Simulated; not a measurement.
```sh
dft run in.yaml --threads 2 --pin off --events-out ev --progress --plain --max-ram 4352MiB
```

```yaml
crystal:
  periodic: [false, false, false]
  atoms:
    - {symbol: C, position_ang: [-0.255185, -0.573322, 0.021395]}
    - {symbol: C, position_ang: [0.778800, 0.225501, 0.574994]}
    - {symbol: F, position_ang: [0.586409, 1.419942, 0.886375]}
    - {symbol: H, position_ang: [-1.207117, -0.062970, -0.106947]}
    - {symbol: H, position_ang: [1.797478, -0.127551, 0.769416]}
    - {symbol: H, position_ang: [-0.334403, -1.478975, 0.654080]}
    - {symbol: H, position_ang: [0.136436, -0.999544, -0.922605]}
basis:
  gaussian: {orbitals: def2-TZVPP}
total_charge: 1
hamiltonian: {xc: r2scan, dispersion: d4}
```

What structure does this define?

It has 7 atoms: 2 carbon, 4 hydrogen and 1 fluorine (C₂H₄F⁺). This geometry has Cs symmetry. Coordination: 1 C tetrahedral; 1 C trigonal planar.

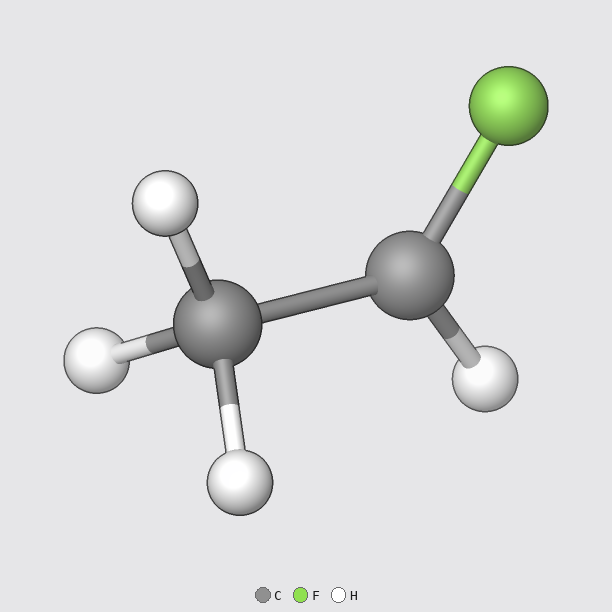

The r2SCAN-D4/def2-TZVPP run behind this (7 atoms in its input) took 2.1 s on 2 threads of Intel Xeon Platinum 8488C. The host was shared, so the time is rough. The program was a development build.
